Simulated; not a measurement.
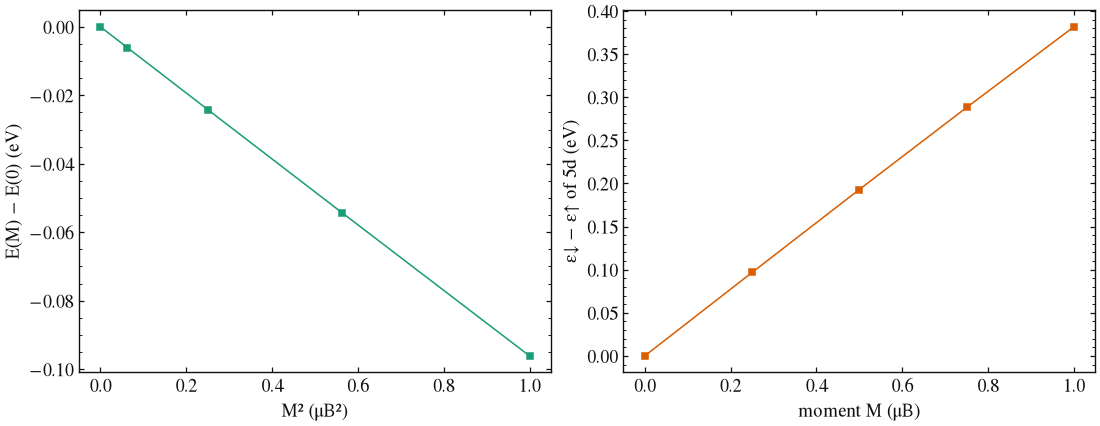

For Lu in [Xe] 4f14 5d1 6s2, the spin moment of the 5d shell is fixed at a series of values. The calculation used the in-house radial solver at this level: scalar-relativistic Kohn-Sham, BLYP, spin-polarised, spherical densities, finite nucleus. The plot shows the energy and the exchange splitting.

What is the spin-polarisation energy, and which exchange integral follows?

Answer. The energy falls with the moment, to −0.0961 eV at M = 1 μB, the largest moment run; with one electron or hole in the shell the exact energy would hardly depend on M, so most of the fall is the functional's fractional-spin error. A fit E = −I M²/4 gives an exchange integral I of about 0.38 eV, and the exchange splitting grows nearly in proportion to M, to 0.382 eV (0.38 eV per μB).

Cost: 5 timed runs behind this needed 0.31 to 0.32 s of wall time each (median 0.32 s), on one thread (processor not recorded).
